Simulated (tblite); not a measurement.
## Nudged elastic band of C$_{5}$F$_{4}$O

C$_{5}$F$_{4}$O, SMILES O=c1c(F)c1C(F)=C(F)F, computed with GFN2-xTB climbing-image nudged elastic band, gas phase (tblite 0.8.0).

The run did not end well.

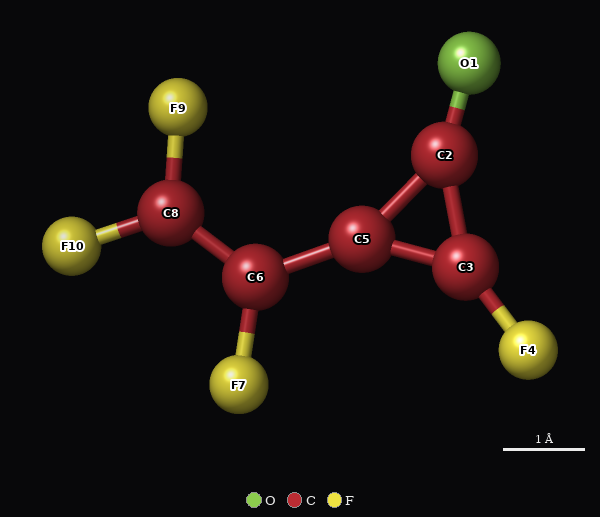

Fig. 1: The input geometry (ball-and-stick view, seen at a tilt; atoms are numbered from 1 in the order of the input).

### Input
```
{"job": {"spring": 200, "steps": 30, "start": "idpp", "xc": "GFN2-xTB", "basis": "xTB", "kind": "neb"}, "charge": 0, "multiplicity": 1}
O      2.405065    -1.030684    -1.001014
C      1.753875    -0.519997    -0.156054
C      1.551389     0.050038     1.128539
F      1.944717     0.426572     2.320325
C      0.468154     0.004982     0.311723
C     -0.912490     0.310627     0.173990
F     -1.529472     0.892850     1.219877
C     -1.633131     0.053888    -0.931428
F     -1.130533    -0.510376    -2.006166
F     -2.908692     0.326755    -1.082322
```

The first line tells a small driver script what to run in tblite; the rest is the geometry in Å.

Run on 1 CPU thread, shared host.

Run as:
```bash
OMP_NUM_THREADS=1 python <driver script> task.json out
```

### Output
```
image   E - E0 / eV
  0       0.0000
  1       0.1289
  2       0.3325
  3       0.4187
  4       0.3429
  5       0.1434
  6       0.0163
```

### What the run reported

```csv
quantity,value
outcome,not converged
forward barrier,0.419 eV
wall time,1.2 s
peak memory,0.48 GiB
```

### What went wrong

Some settings of this run were drawn to be unusual or wrong. The run did not converge. At least one of its steps failed, so the values that rest on that step are not results.

Hardware used: one thread of Arm Neoverse V1. The machine was shared with other jobs.
